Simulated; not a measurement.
**CdBr2 (element-swapped structure, charge +1): how the settings move a relaxation**

Aim: see which settings change the result for CdBr2 (element-swapped structure, charge +1), by how much, and at what cost.

Program: an electronic-structure code. Level of theory: reference: DFT r2SCAN, plane waves, PAW, scalar-relativistic, collinear spin. These are calculated values, not measurements.

## Step 1: Starting point

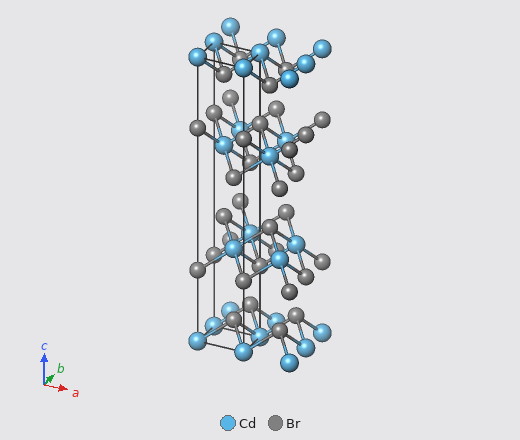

The starting structure, seen slightly off an axis (cadmium blue, bromine grey). 2×2×1 cells are drawn. Atoms on the faces are drawn again on the opposite ones. The cell drawn here is the conventional one.

As a file:

```
CELL_PARAMETERS angstrom
1.26422 -3.88741 0.00000
0.00000 2.14927 -3.47720
6.60890 0.00000 0.00000
ATOMIC_POSITIONS crystal
Cd 0.00000 0.00000 0.00000
Br 0.50000 0.75000 0.75000
Br 0.50000 0.25000 0.25000
```

## Step 2: Reference

input.yaml

```yaml
crystal:
  lattice:
    - [1.264221, -3.887414, 0.0]
    - [0.0, 2.149272, -3.477195]
    - [6.608903, 0.0, 0.0]
  atoms:
    - { symbol: Cd, position: [0.0, 0.0, 0.0] }
    - { symbol: Br, position: [0.5, 0.75, 0.75], spin: 0.4 }
    - { symbol: Br, position: [0.5, 0.25, 0.25], spin: 0.4 }
kpoints:
  mp_grid: { grid: [5, 5, 5], shift: [0, 0, 0] }
magnetization:
  spin_polarized: true
scf:
  occupations: { method: fermi_dirac, width: 0.0278 }
hamiltonian:
  pseudopotentials: { kind: paw }
  xc: r2scan
basis:
  ecutwfc: 500
total_charge: 1.0
output:
  forces: true
  stress: true
  eigenvalues: true
relax:
  max_steps: 40
  cell: {}
```

The run is started by

```console
dft run input.yaml --threads 1 --pin off --max-ram 2560MiB --backend cpu --events-out ev --progress --plain --runs-dir out
```

The program printed, shortened:

```text
Warning: crystal.lattice misses the space group found at crystal.symmetry.tolerance 1.0e-5 in a digit that the deck types, which is why this is a warning: making the lattice exact moves one of its numbers by a whole unit of that number's last typed decimal, or more. The operation that it [...]
Warning: RAYON_NUM_THREADS=1 ignored (pool sized by the plan → 1); use --threads N
[...]
Pseudopotentials: kind: paw
Pseudopotential: Cd, paw, valence charge 20, recommended cutoff 500 eV (meta_gga), Cd.paw
Pseudopotential: Br, paw, valence charge 7, recommended cutoff 500 eV (meta_gga), Br.paw
Functional definition: r2SCAN
[...]
Crystal: 3 atoms, lattice volume = 89.335 Å³
Basis set: ecut = 500 eV, 2261 PW (Γ), exchange–correlation on 120×120×200 points (64 copies of the dense FFT grid, shifted against one another)
[...]
       -0.027302      -0.006418      -0.003967
       -0.006418      -0.009655      -0.001290
       -0.003967      -0.001290      -0.008365
  P = ⅓ Tr σ = -0.0151 GPa (-0.151 kbar)
--- Band table (eV; the first three rows and the last of 38) ---
[... band rows left out ...]
[...]
--- Relaxed structure (6 steps of the walk, 6 accepted, 1 SCFs on fresh bases) ---
  F+E_penalty+E_count = -13862.05749632 eV   max|allowed force component| = 5.561e-4 eV/Å   (the final SCF, on the basis selected at the relaxed cell)
  cell:  # Å, volume = 78.0963 Å³
    - [1.2476600156807736, -3.8364880011768765, 1.684805231864949e-6]
    - [3.330183351302196e-13, 2.1211175598128156, -3.4316404233776097]
    - [6.0072098014902116, -0.16752106303606473, -0.10354577537368231]
  atoms:
    - { symbol: Cd, position: [-7.086001804058074e-19, 3.325897702851478e-19, 2.2354106646430443e-18] }
    - { symbol: Br, position: [0.5154723916832926, 0.7577361958416464, 0.7267914124750607] }
    - { symbol: Br, position: [0.4845276083167074, 0.2422638041583537, 0.27320858752493904] }
```

It took 63 s on 1 thread of an x86-64 CPU, shared host; peak memory 0.64 GiB.

(Part 1 of 3 ends here.)
